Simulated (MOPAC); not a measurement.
# CH6ClFSi2 (SMILES C[Si](F)([SiH3])Cl) at 4 levels

We compute a comparison of 4 runs (MNDO, PM6, PM6-D3H4, PM7) of CH6ClFSi2. 

The calculation is run with MOPAC 23.2.5.

5 further runs of the same task are left out: 2 that didn't finish, 3 set aside as unsound or not needed.

### Step 1. The molecule

CH6ClFSi2: 11 atoms, total charge 0, spin state singlet. SMILES: `C[Si](F)([SiH3])Cl`. The shape comes from a force field and isn't a relaxed structure.

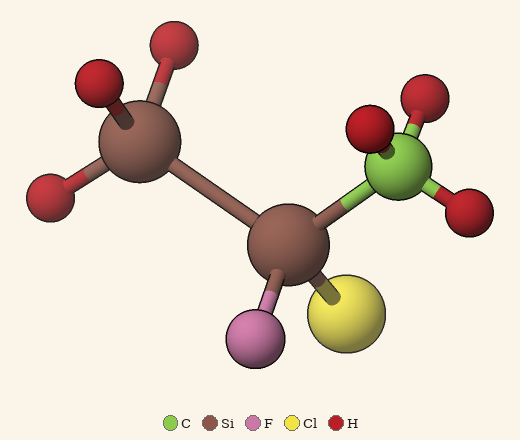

Viewed from a chosen angle; carbon green, silicon brown, fluorine pink, chlorine yellow, hydrogen red.

### Step 2. Energy and gradient at MNDO (run 1)

ch6clfsi2.mop

```
MNDO 1SCF BONDS DISP GRADIENTS AUX(PRECISION=6) THREADS=1
CH6ClFSi2

C -0.065900 1 -0.506500 1 1.625700 1
Si 0.813900 1 0.090600 1 0.118000 1
F 1.948600 1 -0.973400 1 -0.182300 1
Si -0.546400 1 0.263300 1 -1.680400 1
Cl 1.689700 1 1.902200 1 0.502500 1
H 0.548700 1 -0.533900 1 2.478900 1
H -0.883000 1 0.244800 1 1.881500 1
H -0.537800 1 -1.423900 1 1.447600 1
H -1.706000 1 1.243900 1 -1.347300 1
H 0.081300 1 0.695800 1 -2.891400 1
H -1.277900 1 -1.059800 1 -1.932300 1
```

Launch:

```console
$ mopac ch6clfsi2.mop
```

ch6clfsi2.out:

```text
MOPAC v23.2.5
MNDO CALCULATION RESULTS
[...]
           Empirical Formula: C H6 Si2 F Cl  =    11 atoms
      MOLECULAR POINT GROUP   :   C1
[...]
     SCF FIELD WAS ACHIEVED
[...]
                              SUM =       -114.12996 KCAL/MOL = FINAL HEAT OF FORMATION
          TOTAL ENERGY            =      -1224.81107 EV
          ELECTRONIC ENERGY       =      -3372.66059 EV
          CORE-CORE REPULSION     =       2147.84952 EV
          COSMO AREA              =        151.78 SQUARE ANGSTROMS
          COSMO VOLUME            =        150.88 CUBIC ANGSTROMS
          GRADIENT NORM           =        173.49318          =       52.31016 PER ATOM
          IONIZATION POTENTIAL    =         10.371347 EV
          HOMO LUMO ENERGIES (EV) =        -10.371 -0.643
          NO. OF FILLED LEVELS    =         16
          MOLECULAR WEIGHT        =        128.6808         POINT GROUP:  C1
[...]
                             CARTESIAN COORDINATES
   1    C       -0.065900000    -0.506500000     1.625700000
   2   Si        0.813900000     0.090600000     0.118000000
   3    F        1.948600000    -0.973400000    -0.182300000
   4   Si       -0.546400000     0.263300000    -1.680400000
   5   Cl        1.689700000     1.902200000     0.502500000
   6    H        0.548700000    -0.533900000     2.478900000
   7    H       -0.883000000     0.244800000     1.881500000
   8    H       -0.537800000    -1.423900000     1.447600000
   9    H       -1.706000000     1.243900000    -1.347300000
  10    H        0.081300000     0.695800000    -2.891400000
  11    H       -1.277900000    -1.059800000    -1.932300000
           Empirical Formula: C H6 Si2 F Cl  =    11 atoms
[...]
              NET ATOMIC CHARGES AND DIPOLE CONTRIBUTIONS
  ATOM NO.   TYPE          CHARGE      No. of ELECS.   s-Pop       p-Pop
    1          C          -0.311070        4.3111     1.25307     3.05800
    2         Si           1.057681        2.9423     1.07945     1.86287
    3          F          -0.473741        7.4737     1.86594     5.60780
    4         Si           1.057449        2.9426     1.12946     1.81309
    5         Cl          -0.468125        7.4681     1.98474     5.48338
    6          H           0.027819        0.9722     0.97218
    7          H           0.007462        0.9925     0.99254
    8          H           0.016316        0.9837     0.98368
    9          H          -0.305133        1.3051     1.30513
   10          H          -0.298976        1.2990     1.29898
   11          H          -0.309683        1.3097     1.30968
 DIPOLE           X         Y         Z       TOTAL
 POINT-CHG.    -2.491    -0.928    -1.566     3.086
 HYBRID         0.475    -0.373     0.886     1.072
 SUM           -2.016    -1.301    -0.680     2.494
[...]
 * JOB ENDED NORMALLY *
[...]
```

It took 0.04 s on 1 thread of Arm Neoverse N1, shared host.

### Step 3. Energy and forces at PM6 (run 2)

calc.mop

```
PM6 1SCF BONDS GRADIENTS DISP AUX(PRECISION=6) THREADS=1
CH6ClFSi2, PM6

C     -0.065900 1    -0.506500 1     1.625700 1
Si     0.813900 1     0.090600 1     0.118000 1
F      1.948600 1    -0.973400 1    -0.182300 1
Si    -0.546400 1     0.263300 1    -1.680400 1
Cl     1.689700 1     1.902200 1     0.502500 1
H      0.548700 1    -0.533900 1     2.478900 1
H     -0.883000 1     0.244800 1     1.881500 1
H     -0.537800 1    -1.423900 1     1.447600 1
H     -1.706000 1     1.243900 1    -1.347300 1
H      0.081300 1     0.695800 1    -2.891400 1
H     -1.277900 1    -1.059800 1    -1.932300 1
```

Launch:

```console
$ mopac calc.mop
```

calc.out:

```text
MOPAC v23.2.5
PM6 CALCULATION RESULTS
[...]
           Empirical Formula: C H6 Si2 F Cl  =    11 atoms
      MOLECULAR POINT GROUP   :   C1
[...]
     SCF FIELD WAS ACHIEVED
[...]
                              SUM =       -136.87722 KCAL/MOL = FINAL HEAT OF FORMATION
          TOTAL ENERGY            =      -1078.98576 EV
          ELECTRONIC ENERGY       =      -3065.24417 EV
          CORE-CORE REPULSION     =       1986.25841 EV
          COSMO AREA              =        151.78 SQUARE ANGSTROMS
          COSMO VOLUME            =        150.88 CUBIC ANGSTROMS
          GRADIENT NORM           =         96.58501          =       29.12148 PER ATOM
          IONIZATION POTENTIAL    =          9.094900 EV
          HOMO LUMO ENERGIES (EV) =         -9.095 -0.563
          NO. OF FILLED LEVELS    =         16
          MOLECULAR WEIGHT        =        128.6808         POINT GROUP:  C1
[...]
                             CARTESIAN COORDINATES
   1    C       -0.065900000    -0.506500000     1.625700000
   2   Si        0.813900000     0.090600000     0.118000000
   3    F        1.948600000    -0.973400000    -0.182300000
   4   Si       -0.546400000     0.263300000    -1.680400000
   5   Cl        1.689700000     1.902200000     0.502500000
   6    H        0.548700000    -0.533900000     2.478900000
   7    H       -0.883000000     0.244800000     1.881500000
   8    H       -0.537800000    -1.423900000     1.447600000
   9    H       -1.706000000     1.243900000    -1.347300000
  10    H        0.081300000     0.695800000    -2.891400000
  11    H       -1.277900000    -1.059800000    -1.932300000
           Empirical Formula: C H6 Si2 F Cl  =    11 atoms
[...]
              NET ATOMIC CHARGES AND DIPOLE CONTRIBUTIONS
  ATOM NO.   TYPE          CHARGE      No. of ELECS.   s-Pop       p-Pop       d-Pop
    1          C          -0.750199        4.7502     1.07736     3.67283
    2         Si           0.619285        3.3807     1.12317     1.26508     0.99247
    3          F          -0.315753        7.3158     1.93002     5.38573
    4         Si           0.128087        3.8719     1.24965     2.19350     0.42877
    5         Cl          -0.201745        7.2017     1.99292     5.20669     0.00213
    6          H           0.195089        0.8049     0.80491
    7          H           0.198737        0.8013     0.80126
    8          H           0.191805        0.8082     0.80820
    9          H          -0.018813        1.0188     1.01881
   10          H          -0.025908        1.0259     1.02591
   11          H          -0.020586        1.0206     1.02059
 DIPOLE           X         Y         Z       TOTAL
 POINT-CHG.    -2.824     0.217    -0.626     2.901
 HYBRID         0.822    -0.383     0.956     1.317
 SUM           -2.003    -0.166     0.329     2.036
[...]
 * JOB ENDED NORMALLY *
[...]
```

Wall time 0.06 s (1 thread of Arm Neoverse N1, shared host).

Run 3 isn't shown in full; the table further down has it.

### Step 4. Energy and forces at PM7 (run 4)

job.mop

```
PM7 1SCF DISP GRADIENTS BONDS AUX(PRECISION=9) THREADS=1
CH6ClFSi2, PM7

C -0.065900 1 -0.506500 1 1.625700 1
Si 0.813900 1 0.090600 1 0.118000 1
F 1.948600 1 -0.973400 1 -0.182300 1
Si -0.546400 1 0.263300 1 -1.680400 1
Cl 1.689700 1 1.902200 1 0.502500 1
H 0.548700 1 -0.533900 1 2.478900 1
H -0.883000 1 0.244800 1 1.881500 1
H -0.537800 1 -1.423900 1 1.447600 1
H -1.706000 1 1.243900 1 -1.347300 1
H 0.081300 1 0.695800 1 -2.891400 1
H -1.277900 1 -1.059800 1 -1.932300 1
```

Launch:

```console
$ mopac job.mop
```

job.out:

```text
MOPAC v23.2.5
PM7 CALCULATION RESULTS
[...]
           Empirical Formula: C H6 Si2 F Cl  =    11 atoms
      MOLECULAR POINT GROUP   :   C1
[...]
     SCF FIELD WAS ACHIEVED
[...]
                              SUM =       -134.51291 KCAL/MOL = FINAL HEAT OF FORMATION
          TOTAL ENERGY            =      -1142.27562 EV
          ELECTRONIC ENERGY       =      -3259.48133 EV
          CORE-CORE REPULSION     =       2117.20570 EV
          COSMO AREA              =        151.78 SQUARE ANGSTROMS
          COSMO VOLUME            =        150.88 CUBIC ANGSTROMS
          GRADIENT NORM           =        107.70267          =       32.47358 PER ATOM
          IONIZATION POTENTIAL    =         11.039125 EV
          HOMO LUMO ENERGIES (EV) =        -11.039 -0.729
          NO. OF FILLED LEVELS    =         16
          MOLECULAR WEIGHT        =        128.6808         POINT GROUP:  C1
[...]
                             CARTESIAN COORDINATES
   1    C       -0.065900000    -0.506500000     1.625700000
   2   Si        0.813900000     0.090600000     0.118000000
   3    F        1.948600000    -0.973400000    -0.182300000
   4   Si       -0.546400000     0.263300000    -1.680400000
   5   Cl        1.689700000     1.902200000     0.502500000
   6    H        0.548700000    -0.533900000     2.478900000
   7    H       -0.883000000     0.244800000     1.881500000
   8    H       -0.537800000    -1.423900000     1.447600000
   9    H       -1.706000000     1.243900000    -1.347300000
  10    H        0.081300000     0.695800000    -2.891400000
  11    H       -1.277900000    -1.059800000    -1.932300000
           Empirical Formula: C H6 Si2 F Cl  =    11 atoms
[...]
              NET ATOMIC CHARGES AND DIPOLE CONTRIBUTIONS
  ATOM NO.   TYPE          CHARGE      No. of ELECS.   s-Pop       p-Pop       d-Pop
    1          C          -0.550809        4.5508     1.02984     3.52097
    2         Si           0.348007        3.6520     0.83551     2.56193     0.25456
    3          F          -0.311518        7.3115     1.92265     5.38887
    4         Si           0.022903        3.9771     0.91858     2.96459     0.09393
    5         Cl          -0.178624        7.1786     1.98060     5.19472     0.00330
    6          H           0.182368        0.8176     0.81763
    7          H           0.184352        0.8156     0.81565
    8          H           0.177108        0.8229     0.82289
    9          H           0.044495        0.9555     0.95550
   10          H           0.036727        0.9633     0.96327
   11          H           0.044991        0.9550     0.95501
 DIPOLE           X         Y         Z       TOTAL
 POINT-CHG.    -4.276     0.042    -0.594     4.317
 HYBRID         1.483    -0.474     0.864     1.781
 SUM           -2.792    -0.432     0.270     2.839
[...]
 * JOB ENDED NORMALLY *
[...]
```

It took 0.04 s on 1 thread of Arm Neoverse N1, shared host.

### Step 5. Overview of the runs

```
run     level  heat of formation (kcal/mol)  dipole moment (D)  HOMO energy (eV)  LUMO energy (eV)  wall time
  1      MNDO                       -114.13               2.49            -10.37             -0.64     0.04 s
  2       PM6                       -136.88               2.04             -9.10             -0.56     0.06 s
  3  PM6-D3H4                       -131.24               2.04             -9.10             -0.56     0.06 s
  4       PM7                       -134.51               2.84            -11.04             -0.73     0.04 s
```

### Step 6. What came out

| quantity | value |
| --- | --- |
| run 4: total energy | -41.97785 Eh |
| run 4: dipole moment | 2.84 D |
| run 4: HOMO energy | -11.04 eV |
| run 4: LUMO energy | -0.73 eV |
| run 4: HOMO–LUMO gap | 10.31 eV |
| run 4: dispersion energy | -2.45 kJ/mol |
| run 4: heat of formation at this unrelaxed shape | -134.5 kcal/mol |
| run 4: largest force on an atom | 2.625 eV/Å |

The dipole moment (its size) runs from 2.04 D (PM6) to 2.84 D (PM7). The HOMO–LUMO gap runs from 8.53 eV (PM6) to 10.31 eV (PM7). Force-field and semi-empirical energies have zeros of their own, so their totals don't compare. All runs together took 0.2 s, the longest 0.06 s.
